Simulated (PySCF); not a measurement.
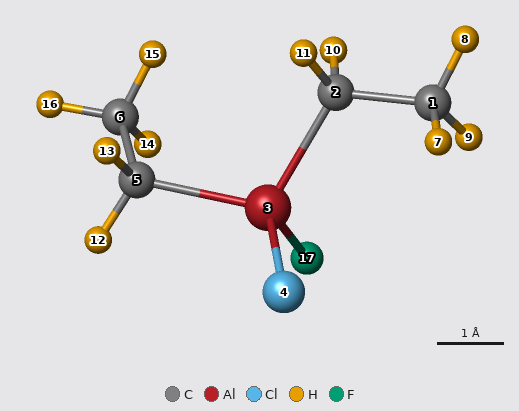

Figure 1. The starting structure (ball-and-stick view, seen at a tilt; atoms are numbered from 1 in the order of the input). Sticks mark near contacts.

C₄H₁₀AlClF (charge −1): geometry relaxation

The run: geometry relaxation of C₄H₁₀AlClF, charge −1. Method and program: PBE0-D3(BJ)/ma-def2-SVP geometry optimisation, gas phase (PySCF 2.14.0).

## The input
```
{"job": {"xc": "PBE0", "basis": "ma-def2-SVP", "d3": "d3bj", "grid": 1, "kind": "geom"}, "charge": -1, "multiplicity": 1}
C      2.686336    -0.517246     0.626590
C      1.369560    -0.192556    -0.086259
Al    -0.270423     0.069553     1.132694
Cl     0.192584     1.491469     2.626448
C     -1.849929     0.747407     0.010805
C     -2.221733    -0.215927    -1.118897
H      2.942453     0.277091     1.327239
H      3.523182    -0.637168    -0.072481
H      2.589843    -1.440680     1.197173
H      1.177984    -0.997029    -0.812369
H      1.539171     0.699881    -0.708344
H     -2.749468     0.898300     0.628836
H     -1.657188     1.733659    -0.437291
H     -2.445122    -1.201210    -0.712437
H     -1.386165    -0.328012    -1.808290
H     -3.093552     0.120861    -1.693346
F     -0.692452    -1.402168     1.864506
```

The first line tells a small driver script what to run in PySCF; the rest is the geometry in Å.

Machine: 1 CPU thread, shared host.

Launch command:
```bash
OMP_NUM_THREADS=1 python <driver script> task.json out
```

## Log
```
step   0  E = -960.20498433  max force = 0.045782
step   1  E = -960.21248190  max force = 0.006386
step   2  E = -960.21272462  max force = 0.001698
step   3  E = -960.21273352  max force = 0.001878
step   4  E = -960.21270984  max force = 0.000969
step   5  E = -960.21273539  max force = 0.000397
optimisation converged
```

## Trajectory as extended XYZ (Å, eV, eV/Å), 6 frames, from step=0 to step=5
```
17
Properties=species:S:1:pos:R:3:forces:R:3 step=0 energy=-26128.50849
C     2.6863   -0.5172    0.6266   -0.5510   0.1463  -0.3342
C     1.3696   -0.1926   -0.0863   -0.0699  -0.0483   0.5407
Al   -0.2704    0.0696    1.1327   -0.1304   0.0027  -2.3542
Cl    0.1926    1.4915    2.6265    0.4062   0.9987   1.1439
C    -1.8499    0.7474    0.0108    0.1576  -0.3647   0.1423
C    -2.2217   -0.2159   -1.1189    0.1058   0.4210   0.4535
H     2.9425    0.2771    1.3272    0.2014   0.2722   0.3408
H     3.5232   -0.6372   -0.0725    0.3505  -0.0684  -0.1334
H     2.5898   -1.4407    1.1972    0.0768  -0.3858   0.2947
H     1.1780   -0.9970   -0.8124   -0.2476  -0.1995  -0.1456
H     1.5392    0.6999   -0.7083   -0.1702   0.2907  -0.0805
H    -2.7495    0.8983    0.6288   -0.0735   0.0408   0.2933
H    -1.6572    1.7337   -0.4373    0.2336   0.2594   0.0493
H    -2.4451   -1.2012   -0.7124   -0.1405  -0.5080   0.0490
H    -1.3862   -0.3280   -1.8083    0.3116  -0.1466  -0.4033
H    -3.0936    0.1209   -1.6933   -0.2701   0.0095  -0.2687
F    -0.6925   -1.4022    1.8645   -0.1904  -0.7200   0.4123
17
Properties=species:S:1:pos:R:3:forces:R:3 step=1 energy=-26128.71251
C     2.6904   -0.5170    0.6459    0.0870  -0.0161   0.0709
C     1.4042   -0.1826   -0.1039    0.0388   0.0160  -0.2157
Al   -0.2323    0.0873    1.0043   -0.0448  -0.1138   0.3284
Cl    0.2993    1.6012    2.6131   -0.0398  -0.1048  -0.1797
C    -1.8568    0.7104    0.0215   -0.0800   0.1935  -0.0517
C    -2.3031   -0.2049   -1.1192    0.0775  -0.0940  -0.0232
H     2.9466    0.2760    1.3706   -0.0197  -0.0307  -0.0186
H     3.5716   -0.6497   -0.0162   -0.0507   0.0024   0.0312
H     2.5855   -1.4490    1.2299   -0.0068   0.0375  -0.0166
H     1.1895   -0.9851   -0.8409   -0.0328   0.0264   0.0453
H     1.5637    0.7268   -0.7203   -0.0354  -0.0164   0.0515
H    -2.6884    0.8360    0.7431    0.0639  -0.0285   0.0175
H    -1.6701    1.7311   -0.3717    0.0182  -0.0551   0.0186
H    -2.5490   -1.2161   -0.7463    0.0004   0.0442  -0.0258
H    -1.4966   -0.3398   -1.8647   -0.0663   0.0059   0.0121
H    -3.1926    0.1587   -1.6737    0.0299   0.0001   0.0347
F    -0.6263   -1.3936    1.8386    0.0606   0.1335  -0.0789
17
Properties=species:S:1:pos:R:3:forces:R:3 step=2 energy=-26128.71911
C     2.6779   -0.5490    0.5710    0.0251  -0.0059   0.0191
C     1.3828   -0.2044   -0.1627    0.0732  -0.0067  -0.0114
Al   -0.2045    0.0608    1.0183   -0.0637   0.0480   0.0821
Cl    0.3650    1.5713    2.5982    0.0129  -0.0667  -0.0873
C    -1.8387    0.7348    0.0841   -0.0465  -0.0009  -0.0187
C    -2.3163   -0.1614   -1.0598    0.0180  -0.0234  -0.0037
H     2.9427    0.2401    1.2958    0.0012  -0.0117  -0.0098
H     3.5513   -0.6857   -0.0978   -0.0049  -0.0016   0.0004
H     2.5709   -1.4802    1.1546    0.0005   0.0110  -0.0103
H     1.1460   -1.0003   -0.8971   -0.0288  -0.0022   0.0149
H     1.5292    0.7121   -0.7679   -0.0169   0.0167   0.0138
H    -2.6493    0.8580    0.8279    0.0119  -0.0089   0.0097
H    -1.6390    1.7555   -0.2958    0.0241  -0.0002   0.0031
H    -2.5651   -1.1746   -0.6972   -0.0053   0.0154  -0.0088
H    -1.5299   -0.2933   -1.8252   -0.0224   0.0069   0.0002
H    -3.2133    0.2182   -1.5897    0.0046   0.0024   0.0164
F    -0.5693   -1.4213    1.8471    0.0170   0.0278  -0.0100
17
Properties=species:S:1:pos:R:3:forces:R:3 step=3 energy=-26128.71935
C     2.6913   -0.5788    0.5017   -0.0406   0.0126  -0.0055
C     1.3839   -0.2144   -0.2013   -0.0095  -0.0062   0.0549
Al   -0.1778    0.0511    1.0207   -0.0057   0.0448  -0.0966
Cl    0.4440    1.5610    2.5581    0.0207   0.0145   0.0282
C    -1.8357    0.7405    0.1367    0.0318  -0.0577   0.0132
C    -2.3628   -0.1305   -1.0045   -0.0039   0.0253   0.0164
H     2.9767    0.2013    1.2273    0.0136   0.0064   0.0030
H     3.5497   -0.7190   -0.1843    0.0152  -0.0017  -0.0192
H     2.5847   -1.5125    1.0799    0.0038  -0.0143   0.0007
H     1.1151   -0.9990   -0.9359    0.0075  -0.0113  -0.0140
H     1.5174    0.7114   -0.7942    0.0114   0.0130  -0.0102
H    -2.6147    0.8610    0.9134   -0.0160   0.0060  -0.0033
H    -1.6272    1.7637   -0.2298   -0.0060   0.0161  -0.0135
H    -2.6144   -1.1457   -0.6521   -0.0019  -0.0096   0.0079
H    -1.6075   -0.2584   -1.7999    0.0078   0.0035  -0.0090
H    -3.2720    0.2706   -1.4950   -0.0136   0.0067   0.0028
F    -0.5138   -1.4284    1.8567   -0.0144  -0.0480   0.0441
17
Properties=species:S:1:pos:R:3:forces:R:3 step=4 energy=-26128.71871
C     2.7003   -0.5884    0.4281   -0.0180   0.0047  -0.0045
C     1.3804   -0.2138   -0.2452   -0.0047  -0.0066   0.0362
Al   -0.1485    0.0438    1.0174   -0.0453   0.0103  -0.0498
Cl    0.5105    1.5482    2.5424    0.0200   0.0244   0.0360
C    -1.8333    0.7384    0.1922    0.0306  -0.0293  -0.0002
C    -2.3998   -0.1166   -0.9415   -0.0038   0.0162   0.0061
H     3.0037    0.1851    1.1538    0.0107   0.0034  -0.0003
H     3.5447   -0.7268   -0.2760    0.0048   0.0007  -0.0136
H     2.6016   -1.5261    1.0015    0.0064  -0.0092  -0.0023
H     1.0945   -0.9910   -0.9818    0.0106   0.0000  -0.0069
H     1.5042    0.7183   -0.8310    0.0078  -0.0025  -0.0040
H    -2.5873    0.8532    0.9943   -0.0045   0.0053  -0.0034
H    -1.6329    1.7654   -0.1697   -0.0120   0.0050  -0.0073
H    -2.6484   -1.1339   -0.5927    0.0016  -0.0081   0.0071
H    -1.6691   -0.2406   -1.7603    0.0024   0.0017  -0.0079
H    -3.3204    0.2962   -1.4002   -0.0119   0.0042   0.0018
F    -0.4620   -1.4371    1.8639    0.0051  -0.0203   0.0130
17
Properties=species:S:1:pos:R:3:forces:R:3 step=5 energy=-26128.71940
C     2.7044   -0.5895    0.4249   -0.0033   0.0001   0.0003
C     1.3816   -0.2146   -0.2422   -0.0054  -0.0024   0.0204
Al   -0.1494    0.0444    1.0179   -0.0152  -0.0096  -0.0140
Cl    0.5128    1.5493    2.5452    0.0060   0.0101   0.0158
C    -1.8338    0.7378    0.1922    0.0191  -0.0085  -0.0025
C    -2.4047   -0.1153   -0.9405   -0.0052   0.0001   0.0010
H     3.0123    0.1828    1.1502    0.0038   0.0009  -0.0033
H     3.5449   -0.7263   -0.2847   -0.0029   0.0014  -0.0028
H     2.6098   -1.5286    0.9972    0.0034  -0.0029  -0.0049
H     1.0957   -0.9917   -0.9791    0.0052   0.0058  -0.0068
H     1.5051    0.7178   -0.8279    0.0033  -0.0060  -0.0054
H    -2.5867    0.8528    0.9955   -0.0007   0.0069  -0.0033
H    -1.6352    1.7650   -0.1709   -0.0079  -0.0002   0.0016
H    -2.6531   -1.1328   -0.5915    0.0023  -0.0010   0.0011
H    -1.6772   -0.2392   -1.7624   -0.0023   0.0027  -0.0017
H    -3.3268    0.2994   -1.3950   -0.0035  -0.0008   0.0049
F    -0.4620   -1.4370    1.8664    0.0034   0.0033  -0.0004
```

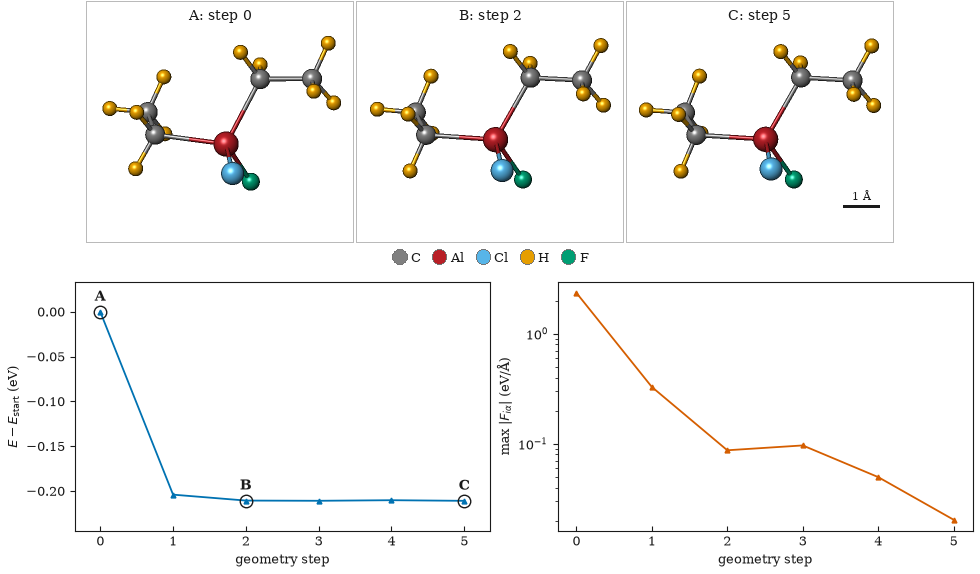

Figure 2. Frames of the relaxation (ball-and-stick view, seen at a tilt) above the curves, on which the letters mark them (steps are counted from 0).

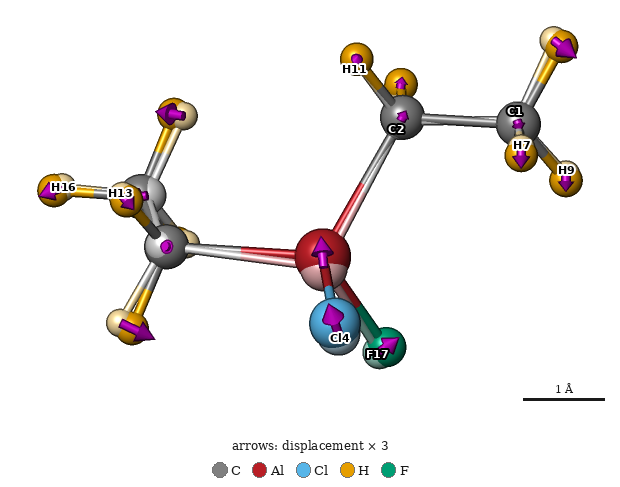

Figure 3. Start (faint) and end (solid) with the displacements as pink arrows, magnified 3 times (ball-and-stick view, seen at a tilt). The two geometries are laid on each other by the best rigid fit. After 5 geometry steps the energy has fallen by 0.211 eV. The largest force component goes from 2.4 to 0.02 eV/Å. The largest moves after the best rigid fit, 0.17 Å, are those of Cl4 and H12. By element the largest moves are Cl 0.17 Å, H 0.16 Å, Al 0.14 Å, F 0.11 Å, C 0.08 Å. Among the contacts that change: Al3–Cl4 2.114 → 2.244 Å, C2–Al3 2.060 → 2.000 Å, Al3–C5 2.053 → 2.000 Å, Al3–F17 1.697 → 1.736 Å. Among the angles that change: C2–Al3–C5 109.3° → 115.4°, Al3–C5–H13 112.6° → 107.8°, Al3–C5–H12 111.5° → 108.0°. (Atoms are counted from 1 in the order of the input.)

## Results in brief

- outcome: converged
- total energy: −960.212735 hartree
- point group: C1
- wall time: 1.8 min
- peak memory: 0.75 GiB

Hardware used: one thread of Arm Neoverse V1. The machine was shared with other jobs.
